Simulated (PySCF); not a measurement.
```xyz
16
charge 0, multiplicity 1
Cu   -0.0002   -0.0631    1.7425
As   -0.0309   -0.0720    4.0641
H    -1.0923   -0.8432    4.8150
H    -0.1882    1.2313    4.8137
H     1.1565   -0.5887    4.8444
C     0.0085   -0.0173   -0.1664
C    -1.1821   -0.0840   -0.9159
C    -1.1874   -0.0474   -2.3116
C     0.0128    0.0589   -3.0129
C     1.2109    0.1274   -2.3033
C     1.2011    0.0895   -0.9076
H    -2.1468   -0.1676   -0.4035
H    -2.1348   -0.1016   -2.8565
H     0.0143    0.0880   -4.1059
H     2.1601    0.2105   -2.8414
H     2.1642    0.1454   -0.3885
```

What structure does this define?

The molecule is C₆H₈AsCu. Its SMILES string is `[AsH3]->[Cu][c]1ccccc1`. Coordination: 1 Cu linear; 1 As tetrahedral; 6 C trigonal planar.

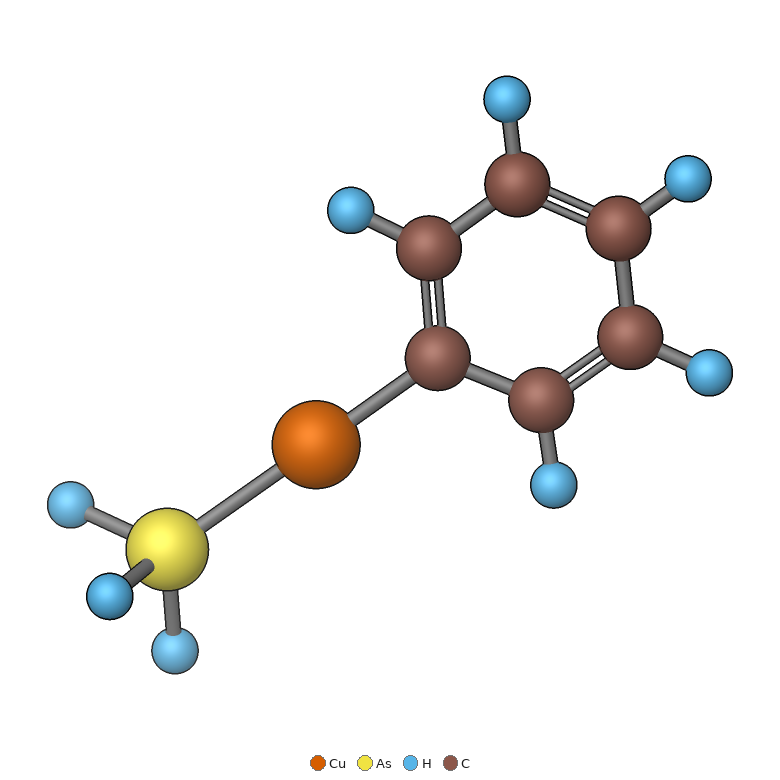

(Drawn from a calculation with PySCF.)

Run time: the TDDFT B3LYP/def2-SVPD run behind this (16 atoms in its input) needed 2 min (wall time) on one thread of Arm Neoverse V1, with a peak memory of 1.3 GiB. The host was shared, so the time is rough.
